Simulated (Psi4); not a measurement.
BSiH$_{5}$S: interaction calculation (part 1 of 2)

BSiH$_{5}$S, computed with PBE/def2-SVP, RKS, dispersion D3M(BJ) (Psi4 1.11).

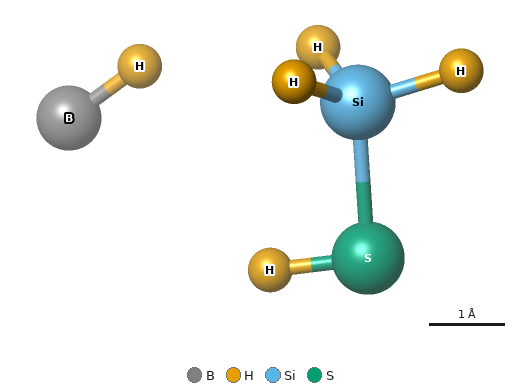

**Figure 1.** The structure as given in the input (ball-and-stick view, seen at a tilt). Bond lengths as drawn: B–H 1.23 Å, H–S 1.34 Å, H–Si 1.48 Å and S–Si 2.14 Å.

### Input (job.dat)
```
memory 1600 mb

molecule molecule1 {
  0 1
  B      0.000000     0.000000    -0.616200
  H      0.000000     0.000000     0.616200
  --
  0 1
  Si     2.052060     0.774120     2.945600
  S      3.478530     1.827430     1.752590
  H      0.660800     1.177210     2.618370
  H      2.372760     1.151460     4.342560
  H      2.176490    -0.695840     2.776070
  H      3.017550     1.352800     0.583120
  symmetry c1
  no_reorient
  no_com
}

set basis def2-SVP
set reference rks

energy("pbe-d3mbj", bsse_type='vmfc')
```

Launched with:
```bash
psi4 job.dat job.out -n 1
```

### The program's output
```
Psi4 1.11 release

  //>>>>>>>>>>>>>>>>>>>>>>>>>>>>>>>>>>>//
  //   ManyBody Setup: N-Body Levels 2 //
  //<<<<<<<<<<<<<<<<<<<<<<<<<<<<<<<<<<<//

    Model chemistry "(auto)" (§A):          5
        Number of 1-body computations:      4 (nocp: 2, cp: 2, vmfc_compute: 4)
        Number of 2-body computations:      1 (nocp: 1, cp: 1, vmfc_compute: 1)

    -----------------------------------------------------------------------
                               Psi4 1.11 release

    h
    h
    h

    -----------------------------------------------------------------------

    Memory:     1.5 GiB
    Threads:    1
                ecpint, einsums, f̶o̶r̶t̶e̶, gauxc, gcp, g̶d̶m̶a̶, geometric, g̶p̶u̶_̶d̶f̶c̶c̶,
                i̶n̶t̶e̶g̶r̶a̶t̶o̶r̶x̶x̶, i̶p̶i̶, libefp, m̶d̶i̶, m̶p̶2̶d̶, m̶r̶c̶c̶, ooo,
                o̶p̶e̶n̶f̶e̶r̶m̶i̶o̶n̶p̶s̶i̶4̶, pcmsolver, p̶s̶i̶4̶f̶o̶c̶k̶c̶i̶, p̶s̶i̶x̶a̶s̶,
                p̶y̶e̶i̶n̶s̶u̶m̶s̶, r̶e̶s̶p̶, s̶i̶m̶i̶n̶t̶, s̶n̶s̶m̶p̶2̶,
                v̶2̶r̶d̶m̶_̶c̶a̶s̶s̶c̶f̶

   => Loading Basis Set <=

    Name: DEF2-SVP
    Role: ORBITAL
    Keyword: BASIS

   => PBE-D3M(BJ): Empirical Dispersion <=

        s6 =       1.000000
        s8 =       0.358940
        a1 =       0.012092
        a2 =       5.938951

         ---------------------------------------------------------
                                   SCF
                              RKS Reference
                        1 Threads,   1525 MiB Core
         ---------------------------------------------------------

  ==> Geometry <==

    Molecular point group: c1
    Full point group: C_inf_v

    Geometry (in Bohr), charge = 0, multiplicity = 1:

       Center              X                  Y                   Z               Mass
    ------------   -----------------  -----------------  -----------------  -----------------
         B            0.000000000000     0.000000000000    -1.164449238507    11.009305360000
         H            0.000000000000     0.000000000000     1.164449238507     1.007825032230

  Running in c1 symmetry.

  Rotational constants: A = ************  B =      3.69447  C =      3.69447 [cm^-1]
  Rotational constants: A = ************  B = 110757.47284  C = 110757.47284 [MHz]
  Nuclear repulsion =    2.146937725860136

  Charge       = 0
  Multiplicity = 1
  Electrons    = 6
  Nalpha       = 3
  Nbeta        = 3

  ==> Algorithm <==

  SCF Algorithm Type is DF.
  DIIS enabled.
  MOM disabled.
  Fractional occupation disabled.
  Guess Type is SAD.
  Energy threshold   = 1.00e-06
  Density threshold  = 1.00e-06
  Integral threshold = 1.00e-12

  ==> Primary Basis <==

  Basis Set: DEF2-SVP
    Blend: DEF2-SVP
    Number of shells: 9
    Number of basis functions: 19
    Number of Cartesian functions: 20
    Spherical Harmonics?: true
    Max angular momentum: 2

  ==> DFT Potential <==

   => LibXC <=

    Version 7.1.2

   => Composite Functional: PBE-D3MBJ2B <=

    PBE GGA Exchange-Correlation Functional

    Deriv               =              1
    GGA                 =           TRUE
    Meta                =          FALSE

    Exchange Hybrid     =          FALSE
    MP2 Hybrid          =          FALSE

   => Exchange Functionals <=

    1.0000     XC_GGA_X_PBE

   => Correlation Functionals <=

    1.0000     XC_GGA_C_PBE

   => LibXC Density Thresholds  <==

    XC_GGA_C_PBE:  1.00E-12
    XC_GGA_X_PBE:  1.00E-15

   => Molecular Quadrature <=

    Radial Scheme          =       TREUTLER
    Pruning Scheme         =           NONE
    Nuclear Scheme         =       TREUTLER

    Blocking Scheme        =         OCTREE
    BS radius alpha        =              1
    Pruning alpha          =              1
    Radial Points          =             75
    Spherical Points       =            302
    Total Points           =          43547
    Total Blocks           =            387
    Max Points             =            256
    Max Functions          =             19
    Weights Tolerance      =       1.00E-15

   => Loading Basis Set <=

    Name: (DEF2-SVP AUX)
    Role: JKFIT
    Keyword: DF_BASIS_SCF

  ==> Integral Setup <==

  DFHelper Memory: AOs need 0.000 GiB; user supplied 1.094 GiB.
  SCF_SUBTYPE=INCORE selected. In-core MEM_DF algorithm will be used.
  Using in-core AOs.

  ==> MemDFJK: Density-Fitted J/K Matrices <==

    J tasked:                   Yes
    K tasked:                    No
    wK tasked:                   No
    Memory [MiB]:              1119
    Algorithm:                 Core
    Schwarz Cutoff:           1E-12
    Mask sparsity (%):       0.0000
    Fitting Condition:        1E-10

   => Auxiliary Basis Set <=

  Basis Set: (DEF2-SVP AUX)
    Blend: DEF2-UNIVERSAL-JKFIT
    Number of shells: 31
    Number of basis functions: 93
    Number of Cartesian functions: 109
    Spherical Harmonics?: true
    Max angular momentum: 4

  Cached 100.0% of DFT collocation blocks in 0.024 [GiB].

  Minimum eigenvalue in the overlap matrix is 3.1425547843E-02.
  Reciprocal condition number of the overlap matrix is 9.8612215103E-03.
    Using symmetric orthogonalization.

  ==> Pre-Iterations <==

  SCF Guess: Superposition of Atomic Densities via on-the-fly atomic UHF (no occupation information).

   -------------------------
    Irrep   Nso     Nmo
   -------------------------
     A         19      19
   -------------------------
    Total      19      19
   -------------------------

  ==> Iterations <==

                           Total Energy        Delta E     RMS |[F,P]|

   @DF-RKS iter SAD:   -24.87355528588132   -2.48736e+01   0.00000e+00
   @DF-RKS iter   1:   -25.19053309079468   -3.16978e-01   6.56136e-03 DIIS/ADIIS
   @DF-RKS iter   2:   -25.20286172171377   -1.23286e-02   3.85988e-03 DIIS/ADIIS
   @DF-RKS iter   3:   -25.20877969606026   -5.91797e-03   7.24245e-04 DIIS/ADIIS
   @DF-RKS iter   4:   -25.20895613294811   -1.76437e-04   5.87777e-05 DIIS
   @DF-RKS iter   5:   -25.20895747854043   -1.34559e-06   3.39570e-06 DIIS
   @DF-RKS iter   6:   -25.20895748150225   -2.96182e-09   7.86204e-08 DIIS
  Energy and wave function converged.

  ==> Post-Iterations <==

   Electrons on quadrature grid:
      Ntotal   =    5.9999999688 ; deviation = -3.117e-08

    Orbital Energies [Eh]
    ---------------------

    Doubly Occupied:

       1A     -6.607784     2A     -0.434011     3A     -0.198422

    Virtual:

       4A     -0.126036     5A     -0.126036     6A      0.114658
       7A      0.171527     8A      0.259325     9A      0.272756
      10A      0.272756    11A      0.590118    12A      0.885157
      13A      0.885157    14A      0.978315    15A      0.978315
      16A      1.297730    17A      1.673755    18A      1.673755
      19A      2.338471

    Final Occupation by Irrep:
              A
    DOCC [     3 ]
    NA   [     3 ]
    NB   [     3 ]

  @DF-RKS Final Energy:   -25.20895748150225

   => Energetics <=

    Nuclear Repulsion Energy =              2.1469377258601359
    One-Electron Energy =                 -37.1859789916696784
    Two-Electron Energy =                  14.0610081163398881
    DFT Exchange-Correlation Energy =      -4.2305317452716054
    Empirical Dispersion Energy =          -0.0003925867609908
    VV10 Nonlocal Energy =                  0.0000000000000000
    Total Energy =                        -25.2089574815022530

Computation Completed

Properties will be evaluated at   0.000000,   0.000000,   0.000000 [a0]

Properties computed using the SCF density matrix

 Multipole Moments:

 ------------------------------------------------------------------------------------
     Multipole            Electronic (a.u.)      Nuclear  (a.u.)        Total (a.u.)
 ------------------------------------------------------------------------------------

 L = 1.  Multiply by 2.5417464519 to convert [e a0] to [Debye]
 Dipole X            :          0.0000000            0.0000000            0.0000000
 Dipole Y            :         -0.0000000            0.0000000           -0.0000000
 Dipole Z            :          5.2868389           -4.6577970            0.6290420
 Magnitude           :                                                    0.6290420

 ------------------------------------------------------------------------------------

	total time  =          1 seconds =       0.02 minutes

    Psi4 run time: 0:00:01.12

    -----------------------------------------------------------------------
                               Psi4 1.11 release

    h
    h
    h

    -----------------------------------------------------------------------

    Memory:     1.5 GiB
    Threads:    1
                ecpint, einsums, f̶o̶r̶t̶e̶, gauxc, gcp, g̶d̶m̶a̶, geometric, g̶p̶u̶_̶d̶f̶c̶c̶,
                i̶n̶t̶e̶g̶r̶a̶t̶o̶r̶x̶x̶, i̶p̶i̶, libefp, m̶d̶i̶, m̶p̶2̶d̶, m̶r̶c̶c̶, ooo,
                o̶p̶e̶n̶f̶e̶r̶m̶i̶o̶n̶p̶s̶i̶4̶, pcmsolver, p̶s̶i̶4̶f̶o̶c̶k̶c̶i̶, p̶s̶i̶x̶a̶s̶,
                p̶y̶e̶i̶n̶s̶u̶m̶s̶, r̶e̶s̶p̶, s̶i̶m̶i̶n̶t̶, s̶n̶s̶m̶p̶2̶,
                v̶2̶r̶d̶m̶_̶c̶a̶s̶s̶c̶f̶

  ==> Geometry <==

    Molecular point group: c1
    Full point group: C1

    Geometry (in Bohr), charge = 0, multiplicity = 1:

       Center              X                  Y                   Z               Mass
    ------------   -----------------  -----------------  -----------------  -----------------
         SI           3.877831393007     1.462874788239     5.566377275149    27.976926534650
         S            6.573469019189     3.453342213445     3.311915110216    31.972071174400
         H            1.248731023702     2.224604492150     4.948002195115     1.007825032230
         H            4.483866561441     2.175944044420     8.206249083368     1.007825032230
         H            4.112970014798    -1.314947027139     5.246012005100     1.007825032230
         H            5.702343069875     2.556421502519     1.101937098277     1.007825032230

  Running in c1 symmetry.

  Rotational constants: A =      0.22866  B =      0.01760  C =      0.01644 [cm^-1]
  Rotational constants: A =   6855.17199  B =    527.73635  C =    492.92070 [MHz]
  Nuclear repulsion =   89.238686365450604

  Charge       = 0
  Multiplicity = 1
  Electrons    = 34
  Nalpha       = 17
  Nbeta        = 17

  ==> Primary Basis <==

  Basis Set: DEF2-SVP
    Blend: DEF2-SVP
    Number of shells: 28
    Number of basis functions: 56
    Number of Cartesian functions: 58
    Spherical Harmonics?: true
    Max angular momentum: 2

   => Molecular Quadrature <=

    Radial Scheme          =       TREUTLER
    Pruning Scheme         =           NONE
    Nuclear Scheme         =       TREUTLER

    Blocking Scheme        =         OCTREE
    BS radius alpha        =              1
    Pruning alpha          =              1
    Radial Points          =             75
    Spherical Points       =            302
    Total Points           =         129841
    Total Blocks           =           1039
    Max Points             =            256
    Max Functions          =             55
    Weights Tolerance      =       1.00E-15

  ==> Integral Setup <==

  DFHelper Memory: AOs need 0.009 GiB; user supplied 0.937 GiB.
  SCF_SUBTYPE=INCORE selected. In-core MEM_DF algorithm will be used.
  Using in-core AOs.

  ==> MemDFJK: Density-Fitted J/K Matrices <==

    J tasked:                   Yes
    K tasked:                    No
    wK tasked:                   No
    Memory [MiB]:               959
    Algorithm:                 Core
    Schwarz Cutoff:           1E-12
    Mask sparsity (%):       0.3189
    Fitting Condition:        1E-10

   => Auxiliary Basis Set <=

  Basis Set: (DEF2-SVP AUX)
    Blend: DEF2-UNIVERSAL-JKFIT
    Number of shells: 100
    Number of basis functions: 328
    Number of Cartesian functions: 390
    Spherical Harmonics?: true
    Max angular momentum: 4

  Cached 100.0% of DFT collocation blocks in 0.181 [GiB].

  Minimum eigenvalue in the overlap matrix is 1.0408878840E-02.
  Reciprocal condition number of the overlap matrix is 2.4726758495E-03.
    Using symmetric orthogonalization.

  ==> Pre-Iterations <==

  SCF Guess: Superposition of Atomic Densities via on-the-fly atomic UHF (no occupation information).

   -------------------------
    Irrep   Nso     Nmo
   -------------------------
     A         56      56
   -------------------------
    Total      56      56
   -------------------------

  ==> Iterations <==

                           Total Energy        Delta E     RMS |[F,P]|

   @DF-RKS iter SAD:  -689.32052348193031   -6.89321e+02   0.00000e+00
   @DF-RKS iter   1:  -689.48908149462932   -1.68558e-01   5.52642e-03 DIIS/ADIIS
   @DF-RKS iter   2:  -689.50712380348443   -1.80423e-02   4.95567e-03 DIIS/ADIIS
   @DF-RKS iter   3:  -689.55528601647541   -4.81622e-02   8.12927e-04 DIIS/ADIIS
   @DF-RKS iter   4:  -689.55685217177961   -1.56616e-03   1.53502e-04 DIIS/ADIIS
   @DF-RKS iter   5:  -689.55690166586783   -4.94941e-05   4.21317e-05 DIIS
   @DF-RKS iter   6:  -689.55690529717276   -3.63130e-06   1.22325e-05 DIIS
   @DF-RKS iter   7:  -689.55690561836855   -3.21196e-07   3.45684e-06 DIIS
   @DF-RKS iter   8:  -689.55690565197665   -3.36081e-08   3.20141e-07 DIIS
  Energy and wave function converged.

  ==> Post-Iterations <==

   Electrons on quadrature grid:
      Ntotal   =   34.0000061114 ; deviation = 6.111e-06

    Final Occupation by Irrep:
              A
    DOCC [    17 ]
    NA   [    17 ]
    NB   [    17 ]

  @DF-RKS Final Energy:  -689.55690565197665

   => Energetics <=

    Nuclear Repulsion Energy =             89.2386863654506044
    One-Electron Energy =               -1130.8756435344985221
    Two-Electron Energy =                 399.8160391243623053
    DFT Exchange-Correlation Energy =     -47.7278041159908284
    Empirical Dispersion Energy =          -0.0081834913001961
    VV10 Nonlocal Energy =                  0.0000000000000000
    Total Energy =                       -689.5569056519766491

Computation Completed

Properties will be evaluated at   0.000000,   0.000000,   0.000000 [a0]

Properties computed using the SCF density matrix

 Multipole Moments:

 ------------------------------------------------------------------------------------
     Multipole            Electronic (a.u.)      Nuclear  (a.u.)        Total (a.u.)
 ------------------------------------------------------------------------------------

 L = 1.  Multiply by 2.5417464519 to convert [e a0] to [Debye]
 Dipole X            :       -175.3165740          175.0130545           -0.3035195
 Dipole Y            :        -81.6361601           81.3757455           -0.2604147
 Dipole Z            :       -150.5875200          150.4221240           -0.1653960
 Magnitude           :                                                    0.4327767

 ------------------------------------------------------------------------------------

	total time  =          3 seconds =       0.05 minutes

    Psi4 run time: 0:00:02.73

    -----------------------------------------------------------------------
                               Psi4 1.11 release

    h
    h
    h

    -----------------------------------------------------------------------
```

The Psi4 run behind this (8 atoms in its input) needed 19 s of wall time on one thread of Intel Xeon at 2.6 GHz (Ice Lake). The host was shared with other jobs, which can slow a run.
